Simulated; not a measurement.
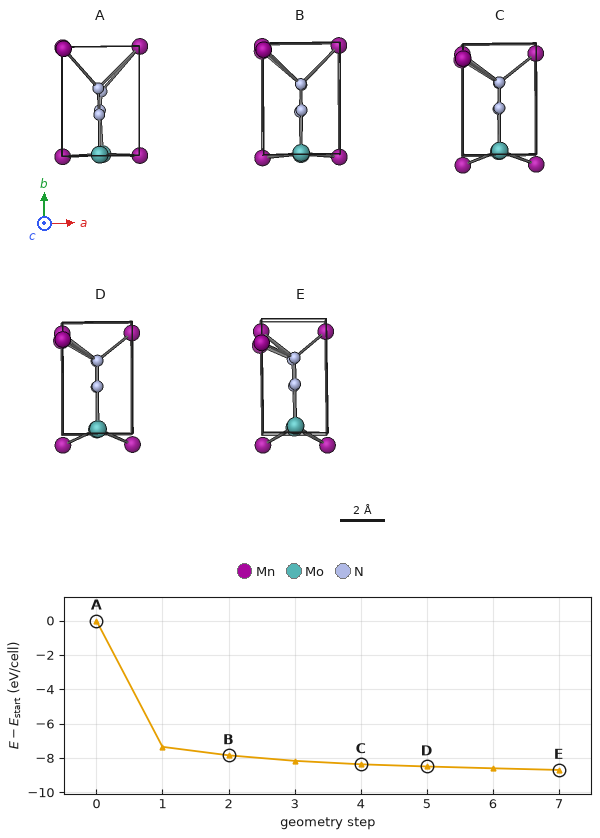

Frames of a relaxation of solid MnMoN2 (a generated structure, set up in P1) (coarse preliminary run), marked on the history of the run. The picture is a ball-and-stick view of the cell of the calculation, seen along the c axis.

These are results of an electronic-structure code, DFT PBE, scalar-relativistic, plane waves, PAW, not measurements. Settings: plane-wave cutoff 420 eV; k-point mesh 6 × 4 × 4; occupations gaussian; smearing width 0.2 eV; collinear spin; cell and atoms relaxed; force threshold 0.025 eV/Å; at most 60 steps.

> Describe the path.

The run was cut off at its time limit before the relaxation converged, so the last structure is only a point on the way. After 7 geometry steps the energy has fallen by 8.692 eV per cell of the calculation. Largest force component: 74 eV/Å at the start, 1.4 eV/Å at the end. Pressure: 29.63 GPa at the start and 3.04 GPa at the end. A Mn atom moves most relative to the cell: 1.02 Å along −b. By element the largest moves are Mn 1.02 Å, N 0.57 Å, Mo 0.33 Å. Cell: a 3.543 → 2.963 Å (−16.4 %), b 5.007 → 5.217 Å (+4.2 %), c 7.169 → 6.846 Å (−4.5 %), α 91.1° → 89.1°, β 91.0° → 89.9°, γ 89.1° → 90.9°. Volume −16.8 %. Near-neighbour distances that change, for instance: Mn–N 3.962 → 2.725 Å, Mn–N 3.280 → 2.141 Å, Mn–N 3.209 → 2.130 Å, Mn–N 3.175 → 2.142 Å. New bonds form, among them: Mn–N (3.21 → 2.13 Å). Bond angles that change, for instance: Mo–Mn–Mo 173.6° → 111.8°, Mo–Mn–Mo 172.5° → 111.6°, Mn–Mo–Mn 174.6° → 126.4°. The space group stays P1 (No. 1). From step 0 to 2: an N atom moves most (0.24 Å), volume +2.4 %, energy −7.840 eV per cell of the calculation. From step 2 to 4: a Mn atom moves most (0.37 Å), volume −5.0 %, energy −0.523 eV per cell of the calculation. From step 4 to 5: a Mn atom moves most (0.11 Å), volume −5.3 %, energy −0.128 eV per cell of the calculation. From step 5 to 7: a Mn atom moves most (0.29 Å), volume −9.7 %, energy −0.201 eV per cell of the calculation.

Timing: the PBE cell relaxation behind this (8 atoms in its input) was stopped at its time limit after 7.8 min of wall time on one thread of Intel Xeon 6975P-C (Granite Rapids), with a peak memory of 0.73 GiB. Launch command: `dft run input.yaml --threads 1 --pin off --max-ram 2560MiB --backend cpu --events-out ev --progress --plain --runs-dir out`. The host was shared, and the program was a development build.
